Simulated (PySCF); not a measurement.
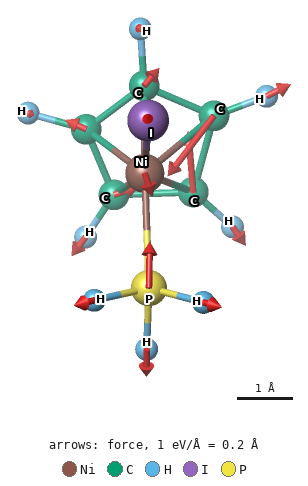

Starting geometry of C5H8INiP with the computed forces as red arrows. Style: ball-and-stick. Shown from a free direction.

The start comes from GFN2-xTB. Its atoms were then displaced at random by about 0.03 Å.

The calculation used PBE0-D3(BJ)/def2-SVP geometry optimisation, gas phase (PySCF 2.14.0, density-fitted response routines). 

Question: Is this structure relaxed? If not, where do the atoms go?

Answer: It isn't relaxed: the largest force vector, on a C atom, is 7.21 eV/Å. The final displacements follow the starting forces only in part (cosine between the two patterns 0.47). After 16 geometry steps the energy has fallen by 1.359 eV. The atom that moves furthest after the best rigid fit is an H atom (0.16 Å). By element the largest moves are H 0.16 Å, Ni 0.12 Å, C 0.12 Å, P 0.12 Å, I 0.10 Å. Among the contacts that change: C–C 1.540 → 1.398 Å, Ni–P 2.264 → 2.128 Å, C–Ni 1.944 → 2.065 Å, H–P 1.313 → 1.426 Å. Among the angles between lasting bonds that change: Ni–C–H 136.4° → 124.7°, C–C–H 135.0° → 125.8°, Ni–C–H 133.2° → 124.6°. The run took 25 min on 1 thread of Intel(R) Xeon(R) Processor @ 2.50GHz (shared host).
